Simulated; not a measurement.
**Geometry relaxation of CHBr3**

System: CHBr3 (bromoform), SMILES BrC(Br)Br.
Method: MP2/6-31G*, RHF.

The geometry comes from this level: PBE0-D4/def2-TZVP. Figures and captions count atoms from 1; the log counts them from 0 in places.

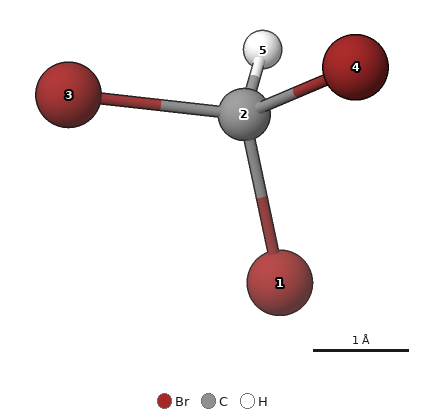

Fig. 1: The input geometry (ball-and-stick view, seen at a tilt; atoms are numbered from 1 in the order of the input). Bond lengths as drawn: Br–C 1.92 Å and C–H 1.08 Å.

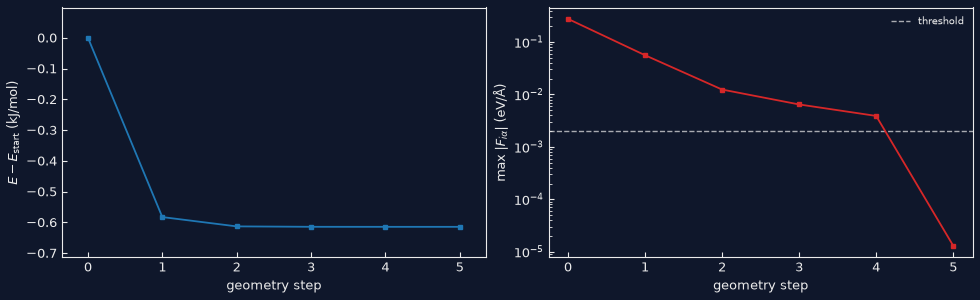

Fig. 2: Progress of the relaxation, step by step (the first geometry is step 0 here and step 1 in the log). The largest moves after the best rigid fit, 0.012 Å, are those of Br1, Br3 and Br4. Largest moves by element: Br 0.012 Å, H 0.007 Å, C 0.005 Å. Among the contacts that change: Br1–C2 1.922 → 1.936 Å. The energy falls by 0.61 kJ/mol in 5 geometry steps. The largest force component goes from 0.28 to under 0.0001 eV/Å. (Atoms are counted from 1 in the order of the input.)

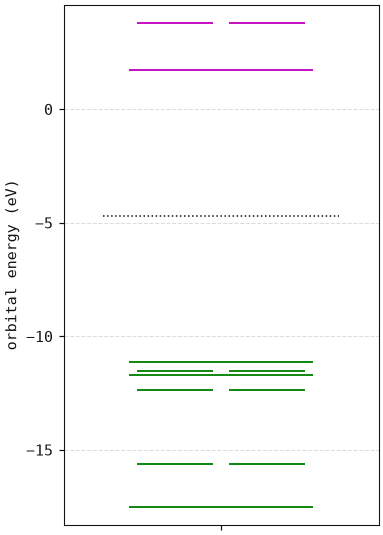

Fig. 3: Orbital energies near the frontier (SCF reference); the dotted line parts filled from empty levels, and levels within 0.02 eV of each other stand side by side. Highest filled −11.12 eV, lowest empty 1.74 eV, 12.86 eV apart.

The input that produced these results follows, with the program's output.

### Input file
```yaml
crystal:
  periodic: [false, false, false]
  atoms:
    - {symbol: Br, position_ang: [-0.678530, 0.301690, 1.738170]}
    - {symbol: C, position_ang: [0.069950, 0.097560, -0.020620]}
    - {symbol: Br, position_ang: [1.208400, -1.447050, -0.136140]}
    - {symbol: Br, position_ang: [-1.291550, 0.082940, -1.377570]}
    - {symbol: H, position_ang: [0.691730, 0.964850, -0.203840]}
basis:
  gaussian:
    orbitals: "6-31G*"
total_charge: 0
correlation:
  method: mp2
relax:
  f_tol: 0.002
output: {orbitals: {seedname: orbitals}}
```

Launch command:
```bash
dft run input.yaml --threads 1 --pin off --max-ram 3480MiB --events-out events.jsonl --progress --plain --runs-dir runs
```

### Log
```
The last accepted step is kept in runs//last_step.txt (removed where the run ends without a failure and the disk answers)
Functional definition: HF
  name "HF"
  exchange = exact_x
  correlation = 0
these checks for a lower state are left out or cut short: cluster_reference
1251 factors; integrals over basis functions are off by at most 3.1e-4 eV
mean field evaluation 1: about -211014.6356 eV, gradient 2.8e1 eV
mean field evaluation 2: about -211014.6751 eV, gradient 2.8e1 eV
mean field evaluation 4: about -211017.0870 eV, gradient 2.5e0 eV
mean field evaluation 8: about -211017.1343 eV, gradient 2.3e-1 eV
mean field -211017.13456134 eV, -7754.7366625781 hartree, gradient 4.0e-6 eV, S^2 0.000000; 0 other end points of the search recorded, 0 dependent functions left out
28 core orbitals not correlated: weight in the atoms' cores, before any rotation towards them, 1.000 or more for the frozen orbitals, at most 0.000 for the correlated occupied ones
reference -211017.13456134 eV, -7754.7366625781 hartree; 28, 28 occupied and 66, 66 virtual orbitals, 1251 factors
second order -25.18476975 eV of doubles, -0.00000000 eV of singles
the calculation of the forces begins
relax step   1: F+E_penalty+E_count = -211042.31933109 eV  Δ(F+E_penalty+E_count) = +0.000e0 eV  max|allowed force component| = 2.774e-1 eV/Å  Δτ_max = 0.0000 Å  (48 SCF iters, accepted)
these checks for a lower state are left out or cut short: starts, cluster_reference, orbital_swaps, neighbouring_geometries, increment
1251 factors; integrals over basis functions are off by at most 3.1e-4 eV
mean field evaluation 16: about -211017.0862 eV, gradient 8.5e-1 eV
mean field -211017.13473710 eV, -7754.7366690372 hartree, gradient 3.5e-6 eV, S^2 0.000000; 0 other end points of the search recorded, 0 dependent functions left out
28 core orbitals not correlated: weight in the atoms' cores, before any rotation towards them, 1.000 or more for the frozen orbitals, at most 0.000 for the correlated occupied ones
reference -211017.13473710 eV, -7754.7366690372 hartree; 28, 28 occupied and 66, 66 virtual orbitals, 1251 factors
second order -25.19063603 eV of doubles, -0.00000000 eV of singles
the calculation of the forces begins
relax step   2: F+E_penalty+E_count = -211042.32537313 eV  Δ(F+E_penalty+E_count) = -6.042e-3 eV  max|allowed force component| = 5.617e-2 eV/Å  Δτ_max = 0.0101 Å  (43 SCF iters, accepted)
these checks for a lower state are left out or cut short: starts, cluster_reference, orbital_swaps, neighbouring_geometries, increment
1251 factors; integrals over basis functions are off by at most 3.1e-4 eV
mean field -211017.13294430 eV, -7754.7366031531 hartree, gradient 2.2e-6 eV, S^2 0.000000; 0 other end points of the search recorded, 0 dependent functions left out
28 core orbitals not correlated: weight in the atoms' cores, before any rotation towards them, 1.000 or more for the frozen orbitals, at most 0.000 for the correlated occupied ones
reference -211017.13294430 eV, -7754.7366031531 hartree; 28, 28 occupied and 66, 66 virtual orbitals, 1251 factors
second order -25.19274240 eV of doubles, -0.00000000 eV of singles
the calculation of the forces begins
mean field evaluation 32: about -211017.1329 eV, gradient 2.2e-6 eV
relax step   3: F+E_penalty+E_count = -211042.32568670 eV  Δ(F+E_penalty+E_count) = -3.136e-4 eV  max|allowed force component| = 1.242e-2 eV/Å  Δτ_max = 0.0039 Å  (35 SCF iters, accepted)
these checks for a lower state are left out or cut short: starts, cluster_reference, orbital_swaps, neighbouring_geometries, increment
1251 factors; integrals over basis functions are off by at most 3.1e-4 eV
mean field -211017.13323770 eV, -7754.7366139352 hartree, gradient 1.5e-6 eV, S^2 0.000000; 0 other end points of the search recorded, 0 dependent functions left out
28 core orbitals not correlated: weight in the atoms' cores, before any rotation towards them, 1.000 or more for the frozen orbitals, at most 0.000 for the correlated occupied ones
reference -211017.13323770 eV, -7754.7366139352 hartree; 28, 28 occupied and 66, 66 virtual orbitals, 1251 factors
second order -25.19246322 eV of doubles, -0.00000000 eV of singles
the calculation of the forces begins
relax step   4: F+E_penalty+E_count = -211042.32570092 eV  Δ(F+E_penalty+E_count) = -1.422e-5 eV  max|allowed force component| = 6.454e-3 eV/Å  Δτ_max = 0.0013 Å  (34 SCF iters, accepted)
these checks for a lower state are left out or cut short: starts, cluster_reference, orbital_swaps, neighbouring_geometries, increment
1251 factors; integrals over basis functions are off by at most 3.1e-4 eV
mean field -211017.13305661 eV, -7754.7366072803 hartree, gradient 2.8e-6 eV, S^2 0.000000; 0 other end points of the search recorded, 0 dependent functions left out
28 core orbitals not correlated: weight in the atoms' cores, before any rotation towards them, 1.000 or more for the frozen orbitals, at most 0.000 for the correlated occupied ones
reference -211017.13305661 eV, -7754.7366072803 hartree; 28, 28 occupied and 66, 66 virtual orbitals, 1251 factors
second order -25.19264560 eV of doubles, -0.00000000 eV of singles
the calculation of the forces begins
relax step   5: F+E_penalty+E_count = -211042.32570221 eV  Δ(F+E_penalty+E_count) = -1.289e-6 eV  max|allowed force component| = 3.898e-3 eV/Å  Δτ_max = 0.0004 Å  (32 SCF iters, accepted)
these checks for a lower state are left out or cut short: starts, cluster_reference, orbital_swaps, neighbouring_geometries, increment
1251 factors; integrals over basis functions are off by at most 3.1e-4 eV
mean field -211017.13311974 eV, -7754.7366096005 hartree, gradient 9.6e-6 eV, S^2 0.000000; 0 other end points of the search recorded, 0 dependent functions left out
28 core orbitals not correlated: weight in the atoms' cores, before any rotation towards them, 1.000 or more for the frozen orbitals, at most 0.000 for the correlated occupied ones
reference -211017.13311974 eV, -7754.7366096005 hartree; 28, 28 occupied and 66, 66 virtual orbitals, 1251 factors
second order -25.19258266 eV of doubles, -0.00000000 eV of singles
the calculation of the forces begins
relax step   6: F+E_penalty+E_count = -211042.32570240 eV  Δ(F+E_penalty+E_count) = -1.939e-7 eV  max|allowed force component| = 1.342e-5 eV/Å  Δτ_max = 0.0001 Å  (26 SCF iters, accepted)
these checks for a lower state are left out or cut short: cluster_reference
1251 factors; integrals over basis functions are off by at most 3.1e-4 eV
mean field evaluation 64: about -211017.1328 eV, gradient 2.4e-1 eV
mean field -211017.13311974 eV, -7754.7366096005 hartree, gradient 9.6e-6 eV, S^2 0.000000; 1 other end points of the search recorded, 0 dependent functions left out
28 core orbitals not correlated: weight in the atoms' cores, before any rotation towards them, 1.000 or more for the frozen orbitals, at most 0.000 for the correlated occupied ones
reference -211017.13311974 eV, -7754.7366096005 hartree; 28, 28 occupied and 66, 66 virtual orbitals, 1251 factors
second order -25.19258266 eV of doubles, -0.00000000 eV of singles
the calculation of the forces begins
Total energy: -211042.32570240 eV, -7755.6624199370 hartree
Atom 0 at    -0.683566     0.302611     1.749472 Å, force     0.000001    -0.000001    -0.000011 eV/Å
Atom 1 at     0.072729     0.101446    -0.021432 Å, force     0.000013     0.000009    -0.000008 eV/Å
Atom 2 at     1.215369    -1.457275    -0.136804 Å, force     0.000004    -0.000010     0.000006 eV/Å
Atom 3 at    -1.300489     0.082454    -1.386151 Å, force    -0.000009     0.000002     0.000004 eV/Å
Atom 4 at     0.695956     0.970754    -0.205086 Å, force    -0.000009    -0.000000     0.000009 eV/Å
Dipole moment:     0.127445     0.177767    -0.037555 e Å
Checks for a lower state left out: cluster_reference
```

### Trajectory as extended XYZ (Å, eV, eV/Å), 6 frames, from step=1 to step=6
```
5
Properties=species:S:1:pos:R:3:forces:R:3 step=1 energy=-211042.31933
Br   -0.6785    0.3017    1.7382   -0.1197   0.0294   0.2774
C     0.0699    0.0976   -0.0206    0.1025   0.1430  -0.0301
Br    1.2084   -1.4470   -0.1361    0.1771  -0.2457  -0.0177
Br   -1.2915    0.0829   -1.3776   -0.2162  -0.0051  -0.2131
H     0.6917    0.9648   -0.2038    0.0562   0.0785  -0.0166
5
Properties=species:S:1:pos:R:3:forces:R:3 step=2 energy=-211042.32537
Br   -0.6821    0.3033    1.7475   -0.0284  -0.0007   0.0562
C     0.0714    0.0996   -0.0210    0.0339   0.0471  -0.0100
Br    1.2148   -1.4548   -0.1369    0.0305  -0.0552  -0.0021
Br   -1.2984    0.0834   -1.3849   -0.0476  -0.0074  -0.0408
H     0.6943    0.9685   -0.2046    0.0115   0.0161  -0.0034
5
Properties=species:S:1:pos:R:3:forces:R:3 step=3 energy=-211042.32569
Br   -0.6838    0.3019    1.7491    0.0023   0.0054   0.0022
C     0.0733    0.1022   -0.0216   -0.0090  -0.0124   0.0028
Br    1.2146   -1.4575   -0.1366    0.0054   0.0024  -0.0014
Br   -1.3006    0.0818   -1.3856    0.0014   0.0049  -0.0035
H     0.6965    0.9716   -0.2053   -0.0001  -0.0003   0.0000
5
Properties=species:S:1:pos:R:3:forces:R:3 step=4 energy=-211042.32570
Br   -0.6835    0.3028    1.7496    0.0003  -0.0011  -0.0019
C     0.0727    0.1014   -0.0214   -0.0038  -0.0054   0.0011
Br    1.2156   -1.4572   -0.1368   -0.0020   0.0009   0.0003
Br   -1.3005    0.0826   -1.3863    0.0010  -0.0009   0.0018
H     0.6958    0.9705   -0.2050    0.0046   0.0065  -0.0013
5
Properties=species:S:1:pos:R:3:forces:R:3 step=5 energy=-211042.32570
Br   -0.6836    0.3026    1.7495   -0.0001  -0.0001   0.0001
C     0.0727    0.1014   -0.0214    0.0028   0.0039  -0.0008
Br    1.2154   -1.4573   -0.1368   -0.0001  -0.0001   0.0000
Br   -1.3005    0.0825   -1.3862   -0.0001  -0.0001   0.0000
H     0.6960    0.9708   -0.2051   -0.0024  -0.0035   0.0007
5
Properties=species:S:1:pos:R:3:forces:R:3 step=6 energy=-211042.32570
Br   -0.6836    0.3026    1.7495    0.0000   0.0000   0.0000
C     0.0727    0.1014   -0.0214    0.0000   0.0000   0.0000
Br    1.2154   -1.4573   -0.1368    0.0000   0.0000   0.0000
Br   -1.3005    0.0825   -1.3862    0.0000   0.0000   0.0000
H     0.6960    0.9708   -0.2051    0.0000   0.0000   0.0000
```

### Results in brief

```json
{"quantity": "outcome", "value": "converged"}
{"quantity": "total energy", "value": "−7755.662420 hartree"}
{"quantity": "SCF energy", "value": "−7754.736610 hartree"}
{"quantity": "MP2 energy", "value": "−7755.662420 hartree"}
{"quantity": "correlation energy", "value": "−0.925810 hartree"}
{"quantity": "basis functions", "value": "122"}
{"quantity": "largest force", "value": "0.000 eV/Å"}
{"quantity": "SCF solution under orbital rotations", "value": "stable"}
{"quantity": "HOMO of the SCF reference", "value": "−11.12 eV"}
{"quantity": "LUMO of the SCF reference", "value": "1.74 eV"}
{"quantity": "hardware", "value": "1 thread of Arm Neoverse V1, 24 GiB of memory available, shared host"}
{"quantity": "wall time", "value": "1.7 min"}
{"quantity": "peak memory", "value": "0.38 GiB"}
```
